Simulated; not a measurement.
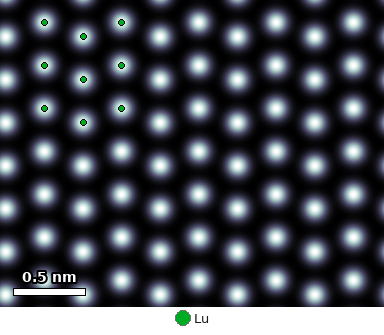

Dark-field STEM-like image of Lu (P6_3/mmc, No. 194) along [100]. Simulation: incoherent imaging, intensity Z^1.8 per atom, probe width 1.30 Å, thin sample. Structure used: the geometry relaxed at fixed volume with DFT r2SCAN, scalar-relativistic, plane waves, PAW.

Coloured dots in one corner mark the columns of the model.

What can be read from this image?

Answer. The columns repeat on a rectangular net of 3.03 × 5.45 Å (plane group p2mg). All columns are alike (Lu). The shortest distance between visible columns is 2.91 Å in projection. Along the beam the structure repeats every 3.50 Å (by the cell; the image doesn't show it).

Run time: a run of the r2SCAN fixed-volume relaxation behind this (2 atoms in its input) took 20 s of wall time on 2 threads (processor not recorded). The program was a development build.
